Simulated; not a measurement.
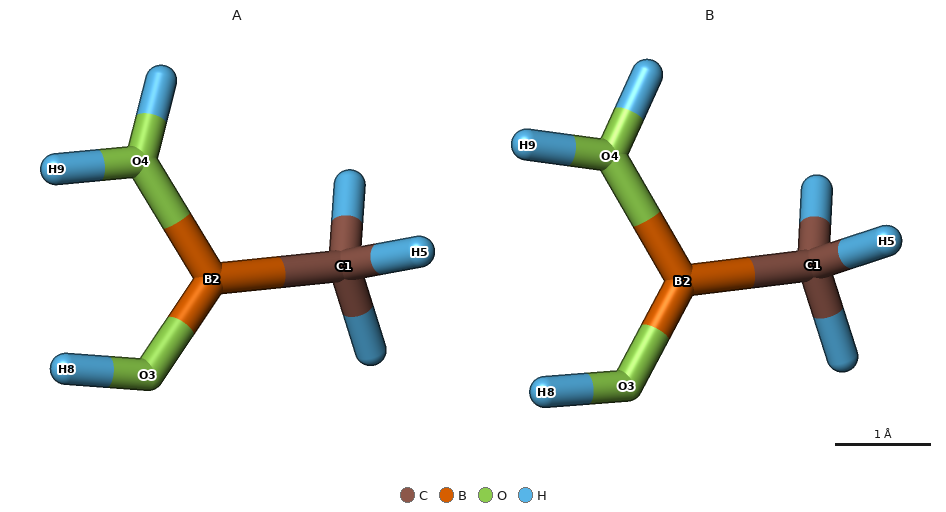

Two geometries of CH6BO2 (charge +1), drawn at one scale. One is the start of a relaxation, the other its converged end. A stick model, seen at a tilt.

The calculation used RKS PBE-D4/def2-SVP. Settings: no spin polarisation; force threshold 0.015 eV/Å; at most 40 steps.

> Which of the two is the end point?

Structure B is the relaxed one. The run was meant to prepare an end point of a later path (torsion) calculation, from a guessed geometry; whether the relaxed structure still is that end point isn't judged here. The largest move after the best rigid fit is that of an H atom, 0.26 Å. By element the largest moves are H 0.26 Å, O 0.15 Å, C 0.04 Å, B 0.04 Å. Near-neighbour distances that change, for instance: B–O 1.471 → 1.537 Å, C–H 1.087 → 1.108 Å, B–C 1.563 → 1.543 Å, H–O 0.957 → 0.974 Å. Bond angles that change, for instance: B–O–H 117.4° → 127.4°, O–B–O 109.1° → 116.7°, C–B–O 134.1° → 129.0°. Over 11 accepted moves (13 points after the start) the energy falls by 0.249 eV. Largest force component: 1.4 eV/Å at the start, 0.0085 eV/Å at the end. The line search rejected the trial steps at points 3, 5 of the run, counted from 0. The forces were under the threshold at step 8 (counted from 0), but the run went on from there. The run took 34 s on 1 thread of Arm Neoverse V1, with other jobs on the host, peak memory 0.12 GiB.
